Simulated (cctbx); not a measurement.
# Bonding in the diffraction of AlIr

AlIr (space group Pm3̄m, No. 221), with a = 3.022 Å. Static structure factors of the conventional cell, from a PBE density from GPAW (a 450 eV cutoff and 8 × 8 × 8 k-points), are set against those of free spherical atoms at the same places. The cell and the atoms were relaxed with PBE first. The right panel gives the relative changes of the structure factors for X-rays and for electrons, without the weakest reflections.

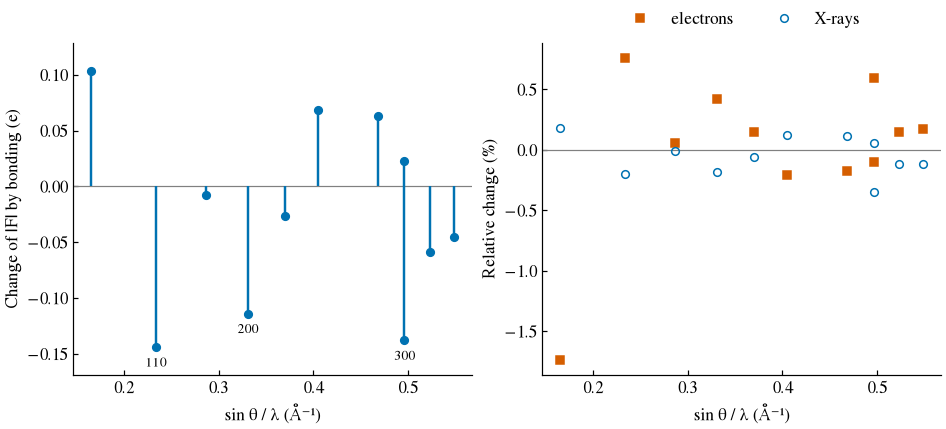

Among the reflections shown the largest change is on 110: |F| goes from 71.17 to 71.03 e, a change of −0.2 %. Electrons feel the nuclei and the electrons together, and at low angles the two nearly cancel, so the same change of density weighs more: for electrons the structure factor of 100 changes by −1.7 %, for X-rays by 0.2 %.

Whether AlIr takes this structure at room conditions isn't tested here.

Values given without a source come from calculations.

Measured cost of this study's runs, whether or not they are used above (AlIr), all on 1 thread of Intel Xeon at 2.80GHz (Skylake/Cascade Lake), shared host:

| program | run | level | atoms | k-mesh | cutoff | wall time |
| --- | --- | --- | --- | --- | --- | --- |
| GPAW | SCF and density | PBE | 2 | 8×8×8 | 450 eV | 24 s |
| cctbx | structure factors | – | – | – | – | 0.78 s |

Each time is that of one step. Some steps read the files of earlier runs, which need not all be listed here.
